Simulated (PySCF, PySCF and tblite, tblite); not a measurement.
**C₄H₉NSSi: a path driven as rotation about a bond, and NMR exchange**

Aim: the barrier and rate of rotation about a bond in C₄H₉NSSi (`C=CN(C)C([SiH3])=S`), and what it does to NMR lines.

Programs: PySCF 2.14.0 with density-fitted response routines of our own, and tblite 0.8.0. All values are computed, except where a source is named. Atoms count from 0 throughout.

## 1. The starting structure

16 atoms, charge 0, multiplicity 1; geometry from: force field or distance geometry start.

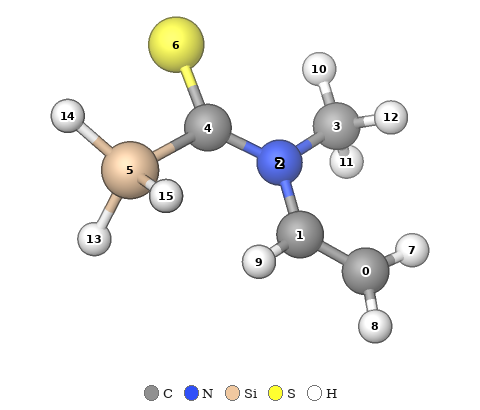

The starting geometry (carbon grey, nitrogen blue, silicon light orange, sulfur yellow, hydrogen white), atoms numbered.

## 2. GFN2-xTB relaxation, start minimum

Job settings and geometry (Å):

```
{"job": {"xc": "GFN2-xTB", "basis": "xTB", "kind": "relax"}, "charge": 0, "multiplicity": 1}
C     -1.877600     1.452800    -0.221400
C     -0.660500     0.933000    -0.237800
N     -0.298300    -0.368000     0.175600
C     -1.399700    -1.229500     0.644300
C      1.030600    -0.845500     0.117100
Si     2.542600     0.217100    -0.456100
S      1.541900    -2.407400     0.499200
H     -2.764300     0.927000     0.110000
H     -2.034000     2.473700    -0.557000
H      0.134600     1.574000    -0.581200
H     -1.064400    -2.215000     0.998400
H     -2.111900    -1.403900    -0.163800
H     -1.905500    -0.750500     1.507300
H      2.484700     0.466700    -1.922700
H      3.872800    -0.371700    -0.137600
H      2.501300     1.556100     0.214300
```

The run is started by

```sh
$ OMP_NUM_THREADS=1 python ens_run.py task.json out
```

This one command runs the whole study; its stages follow in the order run.

Standard output:

```text
step      E/eV     max force
  0    -571.61100    1.503
  1    -571.70591    1.093
  2    -571.77497    1.132
  3    -571.82889    0.764
  4    -571.86837    0.399
  5    -571.88602    0.329
  6    -571.90302    0.395
  7    -571.91445    0.258
  8    -571.92282    0.206
  9    -571.92856    0.172
 10    -571.93390    0.213
 11    -571.93903    0.198
 12    -571.94319    0.150
 13    -571.94558    0.108
 14    -571.94699    0.114
 15    -571.94808    0.076
 16    -571.94877    0.063
 17    -571.94910    0.045
 18    -571.94930    0.050
 19    -571.94953    0.051
 20    -571.94975    0.040
 21    -571.94988    0.030
 22    -571.94996    0.023
 23    -571.95004    0.024
 24    -571.95019    0.034
 25    -571.95043    0.047
 26    -571.95076    0.051
 27    -571.95110    0.048
 28    -571.95140    0.042
 29    -571.95166    0.047
 30    -571.95192    0.046
 31    -571.95222    0.045
 32    -571.95252    0.038
 33    -571.95277    0.038
 34    -571.95296    0.036
 35    -571.95313    0.039
 36    -571.95330    0.037
 37    -571.95352    0.050
 38    -571.95380    0.056
 39    -571.95414    0.056
 40    -571.95450    0.051
 41    -571.95480    0.047
 42    -571.95502    0.033
 43    -571.95516    0.027
 44    -571.95528    0.031
 45    -571.95542    0.034
 46    -571.95558    0.036
 47    -571.95573    0.032
 48    -571.95583    0.021
 49    -571.95590    0.025
 50    -571.95599    0.027
 51    -571.95609    0.025
 52    -571.95617    0.020
 53    -571.95623    0.018
 54    -571.95629    0.026
 55    -571.95638    0.029
 56    -571.95649    0.024
 57    -571.95657    0.015
 58    -571.95661    0.016
 59    -571.95664    0.017
 60    -571.95667    0.016
 61    -571.95670    0.014
 62    -571.95671    0.007
 63    -571.95672    0.007
 64    -571.95673    0.008
 65    -571.95675    0.011
 66    -571.95677    0.012
 67    -571.95678    0.010
 68    -571.95680    0.009
 69    -571.95680    0.009
 70    -571.95682    0.008
 71    -571.95683    0.008
 72    -571.95683    0.005
 73    -571.95684    0.005
 74    -571.95684    0.005
 75    -571.95684    0.007
 76    -571.95685    0.007
 77    -571.95685    0.008
 78    -571.95686    0.009
 79    -571.95687    0.008
 80    -571.95689    0.010
 81    -571.95690    0.010
 82    -571.95691    0.008
 83    -571.95692    0.008
 84    -571.95693    0.008
 85    -571.95694    0.008
 86    -571.95695    0.009
 87    -571.95696    0.009
 88    -571.95697    0.008
 89    -571.95697    0.009
 90    -571.95698    0.006
 91    -571.95698    0.004
 92    -571.95698    0.004
 93    -571.95699    0.005
 94    -571.95699    0.007
 95    -571.95699    0.006
 96    -571.95700    0.007
 97    -571.95700    0.008
 98    -571.95701    0.008
 99    -571.95702    0.008
100    -571.95702    0.006
101    -571.95703    0.005
102    -571.95703    0.003
103    -571.95703    0.003
104    -571.95703    0.003
```

Relaxing gained 0.346 eV and moved the atoms by 0.15 Å on average (rms).

## 3. Relaxed scan, rotation

Job settings and geometry (Å):

```
{"job": {"xc": "GFN2-xTB", "basis": "xTB", "coordinate": [["t", [0, 1, 2, 3], 0.25], ["t", [0, 1, 2, 4], 0.25], ["t", [9, 1, 2, 3], 0.25], ["t", [9, 1, 2, 4], 0.25]], "kind": "drive"}, "charge": 0, "multiplicity": 1}
C     -1.836900     1.421322    -0.270328
C     -0.612279     0.905153    -0.257323
N     -0.270288    -0.365360     0.169126
C     -1.340726    -1.219756     0.638665
C      1.009242    -0.790274     0.153140
Si     2.469973     0.278944    -0.448054
S      1.432191    -2.305898     0.665634
H     -2.713874     0.895137     0.058100
H     -1.988226     2.424081    -0.624763
H      0.225180     1.493848    -0.602278
H     -0.919903    -2.185047     0.915036
H     -2.079366    -1.360787    -0.151232
H     -1.820835    -0.773096     1.510427
H      2.232728     0.629612    -1.851309
H      3.674809    -0.520815    -0.303570
H      2.530677     1.481880     0.387318
```

Standard output:

```text
point  coordinate     E/eV
  0    -74.700     -571.94300
  1    -60.000     -571.90280
  2    -45.200     -571.83362
  3    -30.200     -571.75216
  4    -14.800     -571.68940
  5      0.600     -571.67475
  6     15.800     -571.70273
  7     31.000     -571.77538
  8     45.800     -571.82331
  9     60.400     -571.83370
 10     75.000     -571.79879
 11     90.100     -571.74384
```

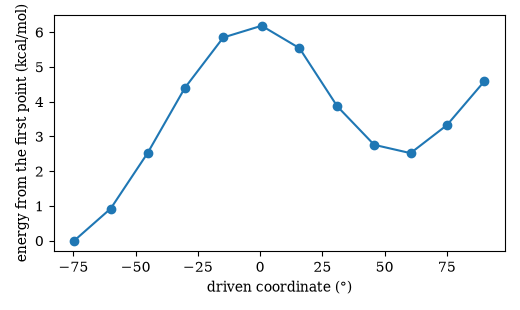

Energy along the scan.

## 4. Nudged elastic band, leg 1

The job, as its differences from that of step 3:

```diff
@@ -1,2 +1,2 @@
-{"job": {"xc": "GFN2-xTB", "basis": "xTB", "coordinate": [["t", [0, 1, 2, 3], 0.25], ["t", [0, 1, 2, 4], 0.25], ["t", [9, 1, 2, 3], 0.25], ["t", [9, 1, 2, 4], 0.25]], "kind": "drive"}, "charge": 0, "multiplicity": 1}
+{"job": {"xc": "GFN2-xTB", "basis": "xTB", "kind": "neb"}, "charge": 0, "multiplicity": 1}
 C     -1.836900     1.421322    -0.270328
```

Standard output:

```text
image   E - E0 / eV
  0       0.0000
  1       0.0460
  2       0.1509
  3       0.2749
  4       0.2457
  5       0.1709
  6       0.1187
```

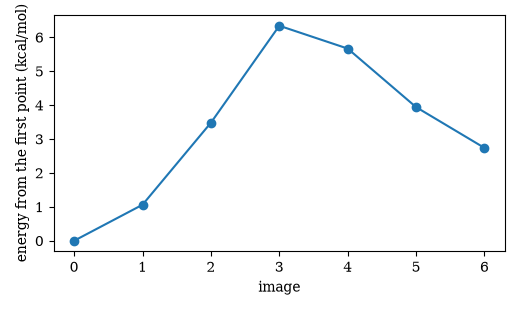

Energy along the band.

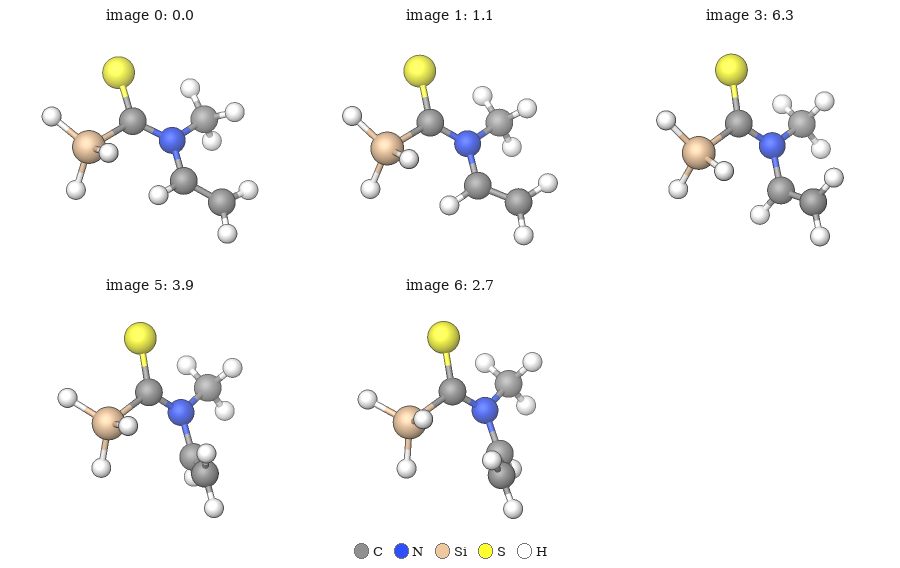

Images along the band, with energies in kcal/mol.

## 5. Saddle search, leg 1

Job settings and geometry (Å):

```
{"job": {"xc": "GFN2-xTB", "basis": "xTB", "kind": "saddle"}, "charge": 0, "multiplicity": 1}
C     -1.300990     1.678146    -0.022715
C     -0.747343     0.662036    -0.657448
N     -0.352251    -0.525457     0.002391
C     -1.387350    -1.460365     0.389045
C      0.929848    -0.744145     0.312950
Si     2.287885     0.456819    -0.255677
S      1.365478    -2.070071     1.199784
H     -1.451242     1.658451     1.043697
H     -1.621348     2.561250    -0.543780
H     -0.583252     0.677938    -1.729276
H     -1.047395    -2.473885     0.165535
H     -2.296013    -1.237994    -0.165623
H     -1.588293    -1.407037     1.462745
H      2.230241     0.515142    -1.719554
H      3.558834    -0.069738     0.214692
H      2.003193     1.778910     0.303232
```

Standard output:

```text
step      E/eV     max force
  0    -571.68210   0.0469
  1    -571.67971   0.0517
  2    -571.67624   0.1143
  3    -571.67878   0.0288
  4    -571.67751   0.0366
  5    -571.67679   0.0405
  6    -571.67693   0.0472
  7    -571.67703   0.0320
  8    -571.67715   0.0052
  9    -571.67711   0.0801
 10    -571.67724   0.0160
 11    -571.67738   0.0195
 12    -571.67750   0.0460
 13    -571.67747   0.0070
 14    -571.67758   0.0132
 15    -571.67771   0.0153
 16    -571.67786   0.0101
 17    -571.67808   0.0239
 18    -571.67832   0.0306
 19    -571.67860   0.0318
 20    -571.67891   0.0323
 21    -571.67925   0.0200
 22    -571.67962   0.0483
 23    -571.67945   0.0080
 24    -571.67970   0.0156
 25    -571.67994   0.0217
 26    -571.68021   0.0127
 27    -571.68052   0.0299
 28    -571.68035   0.0060
 29    -571.68054   0.0104
 30    -571.68071   0.0142
 31    -571.68089   0.0081
 32    -571.68110   0.0185
 33    -571.68129   0.0257
 34    -571.68145   0.0266
 35    -571.68159   0.0258
 36    -571.68174   0.0218
 37    -571.68178   0.0095
 38    -571.68181   0.0088
 39    -571.68181   0.0024
lowest wavenumbers (cm-1): -121.3 59.4 81.4 92.8 150.8 176.2
```

Point group C1; 1 imaginary mode, 121i cm⁻¹, carried by C0, H7, H9, C1. Steps downhill from it reached both ends.

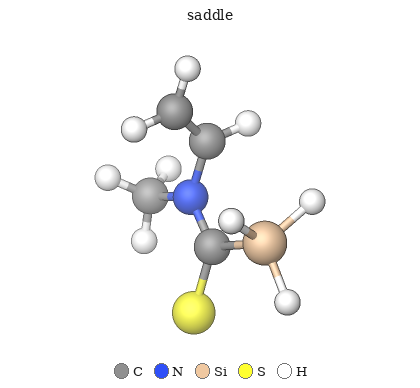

The saddle point.

## 6. Saddle search, other pyramid

Job settings and geometry (Å):

```
{"job": {"xc": "GFN2-xTB", "basis": "xTB", "kind": "saddle"}, "charge": 0, "multiplicity": 1}
C     -1.203033     1.693427     0.001368
C     -0.767638     0.626400    -0.641280
N     -0.354327    -0.553517     0.026218
C      1.068651    -0.674164     0.248360
C     -1.246264    -1.463063     0.431339
Si    -3.097321    -1.203927     0.078433
S     -0.798176    -2.850226     1.212810
H     -1.241192     1.726011     1.077432
H     -1.536819     2.569367    -0.525219
H     -0.732694     0.582676    -1.724950
H      1.248121    -1.567699     0.845403
H      1.438657     0.204623     0.780566
H      1.596399    -0.760474    -0.703629
H     -3.467711     0.138027     0.536719
H     -3.825581    -2.234895     0.800034
H     -3.286368    -1.301480    -1.369551
```

Standard output:

```text
step      E/eV     max force
  0    -571.66348   0.1910
  1    -571.67332   0.1262
  2    -571.67509   0.2099
  3    -571.67493   0.2684
  4    -571.67671   0.2292
  5    -571.67874   0.1553
  6    -571.68146   0.0343
  7    -571.68170   0.0166
  8    -571.68171   0.0389
  9    -571.68179   0.0310
 10    -571.68181   0.0139
 11    -571.68179   0.0176
 12    -571.68181   0.0037
lowest wavenumbers (cm-1): -121.0 51.8 80.0 90.4 150.5 176.2
```

Point group C1; 1 imaginary mode, 121i cm⁻¹, carried by C0, H7, H9, C1. It was not shown to link both ends.

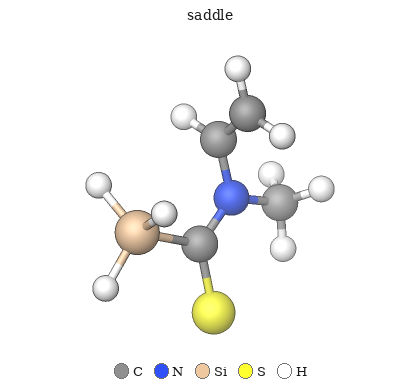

The saddle point.

## 7. Shieldings, start: PBE0/pcSseg-1 in chloroform

Job settings and geometry (Å):

```
{"job": {"kind": "nmr", "xc": "PBE0", "basis": "pcSseg-1", "solvent": "chloroform", "pop": false}, "charge": 0, "multiplicity": 1}
C     -1.836900     1.421322    -0.270328
C     -0.612279     0.905153    -0.257323
N     -0.270288    -0.365360     0.169126
C     -1.340726    -1.219756     0.638665
C      1.009242    -0.790274     0.153140
Si     2.469973     0.278944    -0.448054
S      1.432191    -2.305898     0.665634
H     -2.713874     0.895137     0.058100
H     -1.988226     2.424081    -0.624763
H      0.225180     1.493848    -0.602278
H     -0.919903    -2.185047     0.915036
H     -2.079366    -1.360787    -0.151232
H     -1.820835    -0.773096     1.510427
H      2.232728     0.629612    -1.851309
H      3.674809    -0.520815    -0.303570
H      2.530677     1.481880     0.387318
```

Standard output:

```text
coarse grid: 14240 points
cycle   1  E = -899.5737142024  dE =  8.601e-01  |g| = 4.469e-01  |ddm| = 3.680e+00
cycle   2  E = -899.4627051186  dE =  1.110e-01  |g| = 8.123e-01  |ddm| = 1.321e+00
cycle   3  E = -899.6273672996  dE = -1.647e-01  |g| = 1.066e-01  |ddm| = 8.699e-01
cycle   4  E = -899.6300986142  dE = -2.731e-03  |g| = 3.421e-02  |ddm| = 1.362e-01
cycle   5  E = -899.6303929123  dE = -2.943e-04  |g| = 9.714e-03  |ddm| = 4.172e-02
cycle   6  E = -899.6304169021  dE = -2.399e-05  |g| = 3.184e-03  |ddm| = 1.265e-02
cycle   7  E = -899.6304192360  dE = -2.334e-06  |g| = 5.006e-04  |ddm| = 2.873e-03
final grid: 127848 points
cycle   8  E = -899.6722145317  dE = -3.401e-05  |g| = 9.233e-03  |ddm| = 3.518e-02
cycle   9  E = -899.6721743651  dE =  4.017e-05  |g| = 1.512e-02  |ddm| = 2.561e-02
cycle  10  E = -899.6722366379  dE = -6.227e-05  |g| = 2.329e-03  |ddm| = 1.773e-02
cycle  11  E = -899.6722378615  dE = -1.224e-06  |g| = 3.168e-04  |ddm| = 1.916e-03
cycle  12  E = -899.6722378826  dE = -2.115e-08  |g| = 1.538e-04  |ddm| = 4.242e-04
cycle  13  E = -899.6722378882  dE = -5.604e-09  |g| = 3.649e-05  |ddm| = 1.334e-04
cycle  14  E = -899.6722378886  dE = -3.481e-10  |g| = 1.040e-05  |ddm| = 5.001e-05
converged SCF energy = -899.6722378886

GIAO shielding tensors (ppm)
atom      isotropic    diamagn.    paramagn.     s11        s22        s33       span
  0 C       83.984     255.187    -171.204     -2.195     82.159    171.987    174.182
  1 C       41.471     257.179    -215.708    -61.625     64.600    121.437    183.063
  2 N       45.563     332.596    -287.033   -100.987     61.839    175.836    276.823
  3 C      155.220     246.739     -91.519    125.906    162.646    177.107     51.200
  4 C      -38.754     256.023    -294.778   -199.069    -45.220    128.026    327.094
  5 Si     415.092     879.733    -464.641    335.479    447.549    462.247    126.768
  6 S      -21.740    1058.268   -1080.008   -755.017     96.448    593.349   1348.366
  7 H       26.700      31.770      -5.071     24.071     24.780     31.248      7.177
  8 H       26.743      29.457      -2.714     24.864     25.935     29.429      4.566
  9 H       24.654      33.900      -9.246     20.926     22.714     30.321      9.395
 10 H       25.217      30.212      -4.995     18.022     27.071     30.558     12.536
 11 H       29.009      30.270      -1.261     24.823     26.907     35.295     10.472
 12 H       29.040      30.213      -1.173     24.879     26.784     35.457     10.578
 13 H       26.830      29.155      -2.324     22.844     26.474     31.172      8.328
 14 H       26.900      28.698      -1.798     22.255     27.683     30.764      8.509
 15 H       26.834      29.167      -2.333     22.819     26.512     31.171      8.353
```

Wall time 22 s (1 thread of INTEL XEON PLATINUM 8581C at 2.10GHz, shared host); peak memory 0.89 GiB.

This run: HOMO -6.25 eV, LUMO -1.73 eV; dipole 4.55 D.

## 8. Shieldings, saddle of leg 1: PBE0/pcSseg-1 in chloroform

Job settings and geometry (Å):

```
{"job": {"kind": "nmr", "xc": "PBE0", "basis": "pcSseg-1", "solvent": "chloroform", "pop": false}, "charge": 0, "multiplicity": 1}
C     -1.203033     1.693427     0.001368
C     -0.767638     0.626400    -0.641280
N     -0.354327    -0.553517     0.026218
C     -1.415654    -1.465308     0.388144
C      0.938849    -0.789425     0.269100
Si     2.252270     0.486277    -0.246277
S      1.455243    -2.155659     1.045271
H     -1.241192     1.726011     1.077432
H     -1.536819     2.569367    -0.525219
H     -0.732694     0.582676    -1.724950
H     -0.966696    -2.365806     0.806015
H     -2.003253    -1.722915    -0.495474
H     -2.073240    -1.008339     1.130445
H      2.033914     0.825069    -1.655389
H      3.555509    -0.124202    -0.039284
H      2.058762     1.675944     0.583880
```

Standard output:

```text
coarse grid: 14240 points
cycle   1  E = -899.5716851418  dE =  8.218e-01  |g| = 4.175e-01  |ddm| = 3.652e+00
cycle   2  E = -899.4757187437  dE =  9.597e-02  |g| = 7.556e-01  |ddm| = 1.303e+00
cycle   3  E = -899.6201101158  dE = -1.444e-01  |g| = 1.075e-01  |ddm| = 8.547e-01
cycle   4  E = -899.6229209582  dE = -2.811e-03  |g| = 3.232e-02  |ddm| = 1.419e-01
cycle   5  E = -899.6231871978  dE = -2.662e-04  |g| = 5.724e-03  |ddm| = 3.662e-02
cycle   6  E = -899.6231929395  dE = -5.742e-06  |g| = 3.572e-03  |ddm| = 8.370e-03
cycle   7  E = -899.6231957685  dE = -2.829e-06  |g| = 5.107e-04  |ddm| = 2.689e-03
final grid: 127848 points
cycle   8  E = -899.6648836661  dE = -2.144e-05  |g| = 8.871e-03  |ddm| = 2.426e-02
cycle   9  E = -899.6648429273  dE =  4.074e-05  |g| = 1.506e-02  |ddm| = 2.555e-02
cycle  10  E = -899.6649038478  dE = -6.092e-05  |g| = 2.357e-03  |ddm| = 1.779e-02
cycle  11  E = -899.6649050859  dE = -1.238e-06  |g| = 2.866e-04  |ddm| = 1.806e-03
cycle  12  E = -899.6649051001  dE = -1.417e-08  |g| = 1.522e-04  |ddm| = 3.352e-04
cycle  13  E = -899.6649051056  dE = -5.462e-09  |g| = 3.574e-05  |ddm| = 1.278e-04
cycle  14  E = -899.6649051059  dE = -3.017e-10  |g| = 1.129e-05  |ddm| = 4.677e-05
converged SCF energy = -899.6649051059

GIAO shielding tensors (ppm)
atom      isotropic    diamagn.    paramagn.     s11        s22        s33       span
  0 C       54.386     255.268    -200.881    -65.562     63.580    165.141    230.703
  1 C       37.411     257.062    -219.652    -81.014     67.275    125.971    206.985
  2 N       58.944     332.548    -273.604    -98.221    118.247    156.805    255.026
  3 C      147.505     245.263     -97.758    115.515    148.476    178.524     63.010
  4 C      -33.572     256.633    -290.205   -184.305    -51.398    134.986    319.291
  5 Si     416.403     880.197    -463.794    343.455    441.730    464.024    120.568
  6 S      102.749    1058.457    -955.708   -496.260    164.893    639.613   1135.873
  7 H       25.757      32.046      -6.289     20.948     25.935     30.388      9.439
  8 H       25.701      29.660      -3.958     22.786     25.814     28.505      5.719
  9 H       24.644      32.240      -7.596     23.635     24.021     26.276      2.642
 10 H       25.528      29.838      -4.310     19.227     28.170     29.187      9.959
 11 H       28.809      28.736       0.073     24.353     27.122     34.951     10.599
 12 H       28.963      29.406      -0.443     23.947     27.766     35.175     11.228
 13 H       27.140      29.503      -2.363     22.757     27.359     31.303      8.546
 14 H       27.295      29.032      -1.737     22.964     27.448     31.474      8.510
 15 H       27.204      29.486      -2.282     23.231     27.209     31.171      7.940
```

Wall time 27 s (1 thread of INTEL XEON PLATINUM 8581C at 2.10GHz, shared host); peak memory 0.89 GiB.

This run: HOMO -6.10 eV, LUMO -1.26 eV; dipole 6.06 D.

Orbitals, density, ELF and potential are computed afterwards from the orbital file.

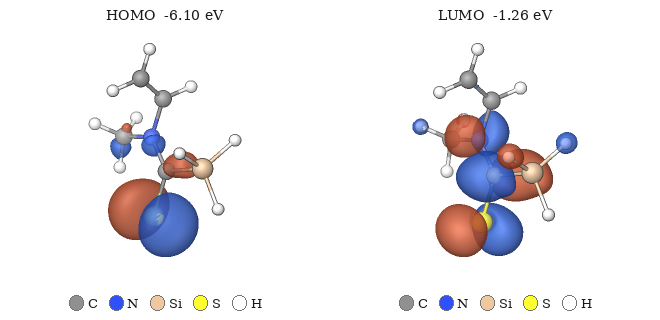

Frontier orbitals at PBE0/pcSseg-1; each surface holds 70 % of the orbital's density, blue and red mark the sign.

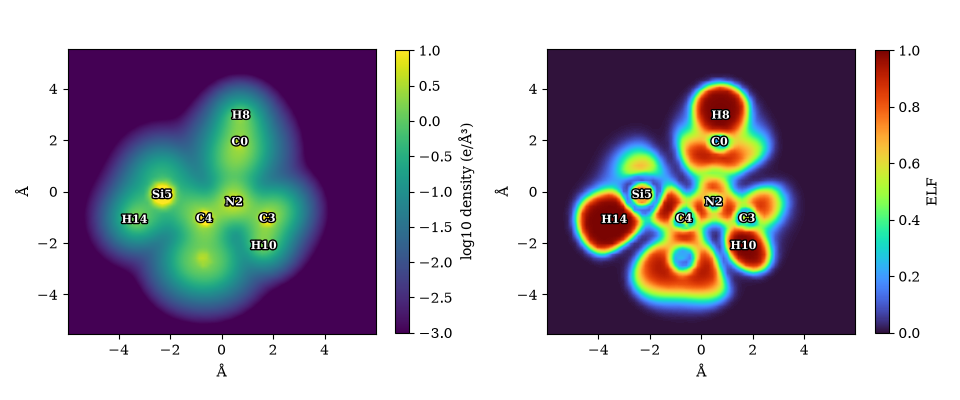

Density (left) and ELF (right) in a plane through or near 8 of the atoms.

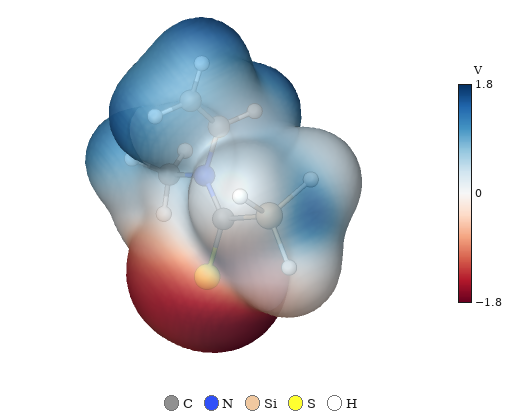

The potential that a unit positive charge feels on the 0.002 e/bohr³ surface, from -1.80 V near S6 to 1.45 V near H8.

(Continued in part 2 of 2.)

Hardware used for the timed runs behind this: one thread of Intel Xeon Platinum 8581C. The machines were shared with other jobs.
